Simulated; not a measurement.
```xyz
14

Si   -1.6439    0.1350   -0.4340
C     1.6969   -1.5702    0.9834
H    -1.3921   -1.2403   -0.9301
H    -2.9826    0.5778   -0.9243
Si   -0.0280    1.6286   -1.2514
H     0.7583   -1.2348    1.4243
O    -1.6248    0.0202    1.2174
H     2.4332   -0.7682    1.0346
H     1.5328   -1.8432   -0.0591
H     2.0671   -2.4378    1.5292
H    -0.2435    2.9806   -0.6617
H     1.3514    1.1873   -0.9138
H    -0.1489    1.7420   -2.7313
H    -1.7760    0.8235    1.7169
```

The product side of a reaction path; geometry: PBE0-D4/def2-TZVP; a saddle point, not a minimum.

Theory: RKS PBE0-D4/def2-TZVPP.

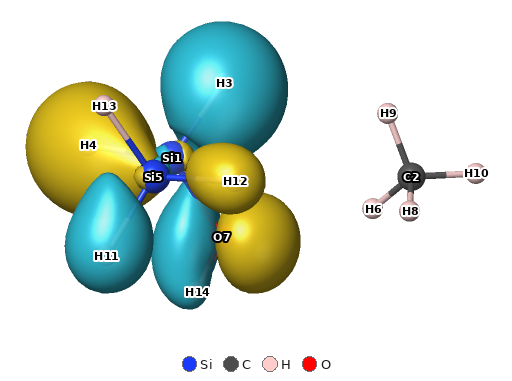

H$_{6}$OSi$_{2}$···CH$_{4}$. The HOMO−1 at ±0.1 Å⁻³ᐟ² (yellow and cyan are the two phases), seen from one side.

Q: Describe this orbital and give its energy.

A: Its weight (Hirshfeld) is mainly on Si1 (about 25 %), O7 (about 20 %), H3 (about 20 %), H4 (about 20 %) and Si5 (about 5 %). Its energy is −9.16 eV.

Run time: the PBE0-D4/def2-TZVPP run behind this (14 atoms in its input) took 1.9 s of wall time on 8 threads of Arm Neoverse V1. Launch command: `dft run in.yaml --threads 8 --pin off --events-out ev --progress --plain --max-ram 19148MiB`. The host was shared, so the time is rough. The program was a development build.
